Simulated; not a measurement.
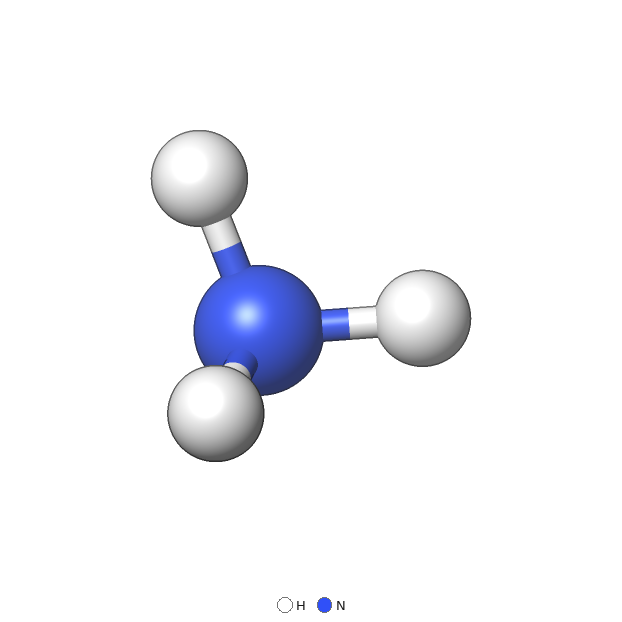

Rendered structure (ball-and-stick style). Every bond is drawn as one stick, whatever its order.

**Count the atoms of each element.**

NH3, 4 atoms: 1 nitrogen and 3 hydrogen.

**How many bonds of each kind are drawn?**

3 N–H. Sticks follow a distance rule.

**What is the point group of this geometry?**

C3v.

More results for the same structure follow; atom numbers are the same in all pictures, views and colours differ. The geometry was computed by an optimisation with PBE0-D4/def2-TZVP.

## Geometry

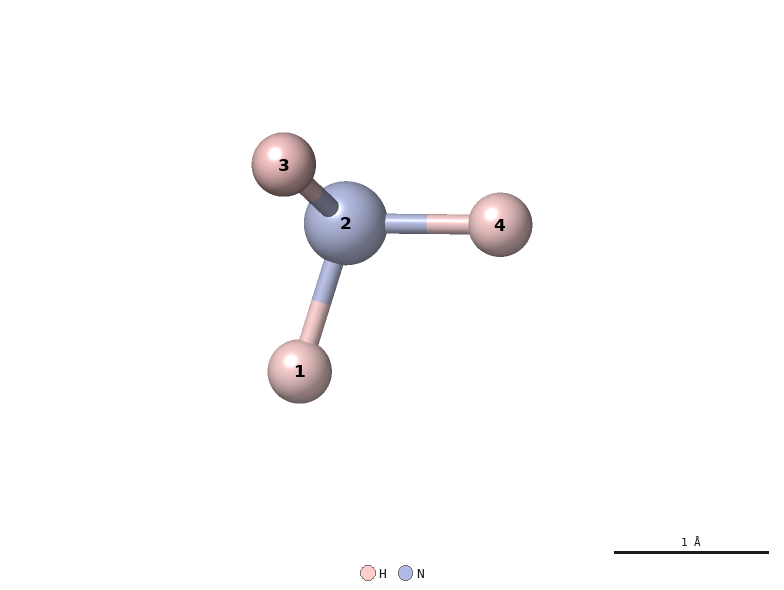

The atoms are numbered.

Which atoms are bonded, and how long are the bonds?

```
 bond  length (Å)
H1–N2       1.013
N2–H3       1.013
N2–H4       1.013
```

## Electronic properties

Level of theory: RKS PBE0-D4/def2-TZVPP.

What does the calculation give?

- HOMO energy (Kohn–Sham orbital): −7.58 eV
- LUMO energy (Kohn–Sham orbital): 1.03 eV
- HOMO–LUMO gap: 8.62 eV

## Thermal motion

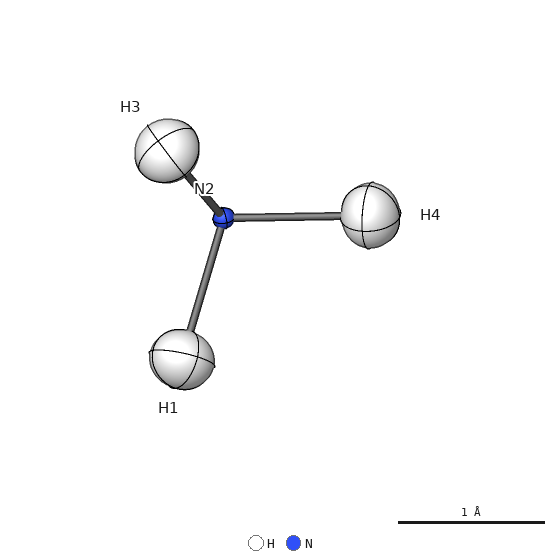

Displacement ellipsoids at the 50 % level, enlarged 2 times, from the internal vibrations of the free molecule (harmonic, no overall translation or rotation; no half-axis is drawn under 0.075 Å). Vibrations computed with RKS PBE0-D4/def2-TZVP. Temperature: 0 K (zero-point motion alone).

**Which atom moves most?**

H1, H3, H4, with U_eq = 0.0051 Å².

Give the displacement parameters, one line for each set of equivalent atoms.

```
      atom  U_eq (Å²)   rms amplitudes (Å)
H1, H3, H4     0.0051  0.066, 0.073, 0.074
        N2    0.00011  0.008, 0.008, 0.014
```

## Charges

The questions are on Mulliken charges. Properties computed with RKS PBE0-D4/def2-TZVP.

Give the Mulliken charges atom by atom.

```csv
atom,value (e)
H1,0.23
N2,−0.70
H3,0.23
H4,0.23
```

Mulliken values depend strongly on the basis set and can even reverse the polarity of a bond.

Wall times with 4 atoms in the input: PBE0-D4/def2-TZVPP, 0.2 s; PBE0-D4/def2-TZVP relaxation, 0.55 s; PBE0-D4/def2-TZVP vibrational analysis, 2.2 s. They ran on 4 threads of AMD EPYC 7R13. Launch command: `dft run in.yaml --threads 4 --pin off --events-out ev --progress --plain --max-ram 66560MiB --backend cpu`. The times give a sense of scale, and aren't a controlled comparison. The hosts were shared, so the times are rough. The program was a development build.
